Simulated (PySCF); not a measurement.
Atomic calculation for Bk⁶⁰⁺

System: Bk⁶⁰⁺, configuration 1s2 2s2 2p6 3s2 3p6 3d10 4s2 4p6 4d1, multiplicity 2.
Method: unrestricted HF, even-tempered 18s14p8d4f3g, spin-free X2C-1e, Gaussian nucleus (PySCF).

### Key numbers

```
      quantity                      value
       outcome                  converged
  total energy        −29148.1714 hartree
          ⟨S²⟩                      0.750
          ⟨L²⟩                       6.00
SCF iterations                          4
      hardware  1 CPU thread, shared host
      CPU time     20 s (integrals apart)
```

### Remarks

Radii and densities are those of the two-component orbitals, without the picture-change correction, so the innermost s shells come out slightly too small (about 1 % for 1s near Z = 40, more for heavier atoms).

### Input
```python
from pyscf import gto, scf, dft, mp, cc
mol = gto.M(atom="Bk 0 0 0", charge=60, spin=1, symmetry="D2h",
            basis=gto.etbs([(0, 18, 9.2, 2.5), (1, 14, 12, 2.5), (2, 8, 12, 2.5), (3, 4, 48, 2.7), (4, 3, 73, 2.7)]),
            nucmod="G")
mf = scf.UHF(mol).sfx2c1e()
mf.irrep_nelec = {'Ag': (6, 6), 'B1g': (2, 1), 'B2g': (1, 1), 'B3g': (1, 1), 'B1u': (3, 3), 'B2u': (3, 3), 'B3u': (3, 3)}
mf.kernel()
```

The script is an equivalent of what the driver set up; the driver started from orbitals of its own, so the log can be shorter than this script's would be, and it computed the properties (radii, ⟨L²⟩, response) afterwards. It held the occupations shell by shell, which the script's counts by irreducible representation don't always enforce.

### The program's output (extracts)
```
damping factor = 0
level_shift factor = 0
DIIS = <class 'pyscf.scf.diis.CDIIS'>
diis_start_cycle = 1
diis_space = 10
diis_damp = 0
SCF conv_tol = 1e-09
SCF conv_tol_grad = None
number electrons alpha = 19  beta = 18
cycle= 1 E= -29148.171382018  delta_E= -0.00572  |g|= 0.0427  |ddm|= 0.0243
cycle= 2 E= -29148.1714170958  delta_E= -3.51e-05  |g|= 0.00389  |ddm|= 0.00201
cycle= 3 E= -29148.1714174501  delta_E= -3.54e-07  |g|= 0.000123  |ddm|= 0.000237
cycle= 4 E= -29148.1714174505  delta_E= -3.75e-10  |g|= 8.14e-06  |ddm|= 8.47e-06
converged SCF energy = -29148.1714174505  <S^2> = 0.75015534  2S+1 = 2.0001553
```

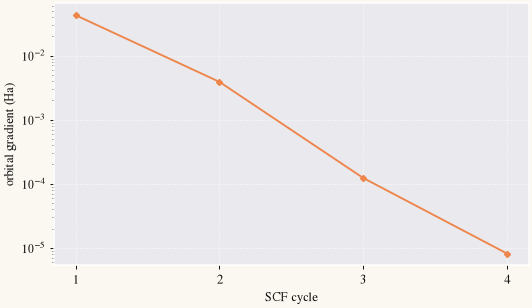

Figure 1. Convergence: orbital gradient against the SCF cycle. The residual falls at every step. It goes from 0.043 to 8.1×10⁻⁶ in 4 steps.

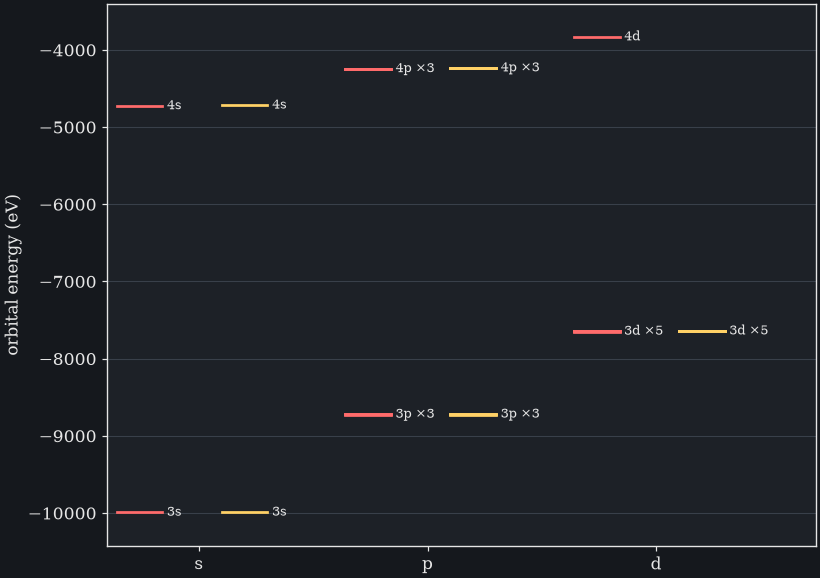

Figure 2. Orbital energies of the mean field, from the top down to −9992 eV, by angular momentum, α spin at the left of each column and β at the right; ×n counts the orbitals under one label. The highest filled orbital is 4d α at −3832 eV, the lowest empty one d α at −3753 eV.

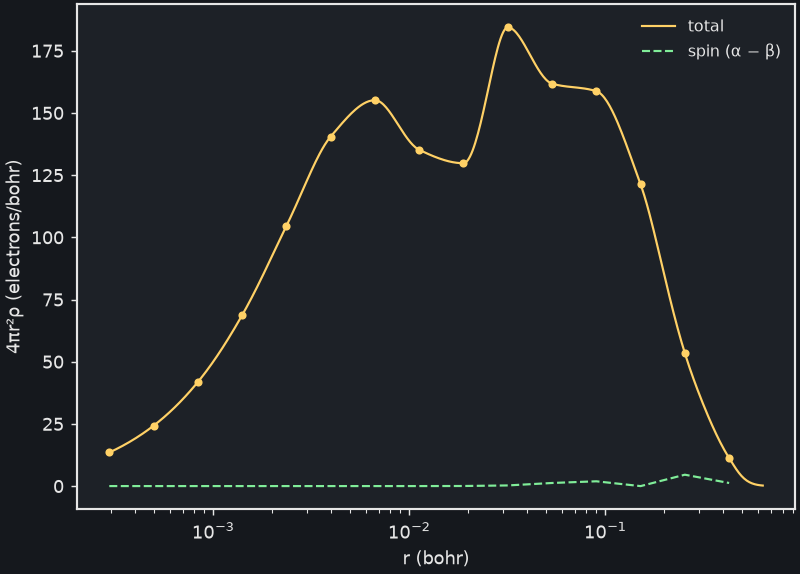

Figure 3. Spherically averaged radial density 4πr²ρ of the mean field and its spin part; markers are the stored points, which are sparse, and the line is a monotone interpolation between them. The largest stored value is 184 electrons/bohr at r = 0.032 bohr. Root-mean-square radii of the shells: 3d 0.136, 3s 0.144, 3p 0.149, 4s 0.289, 4d 0.304, 4p 0.307 bohr.
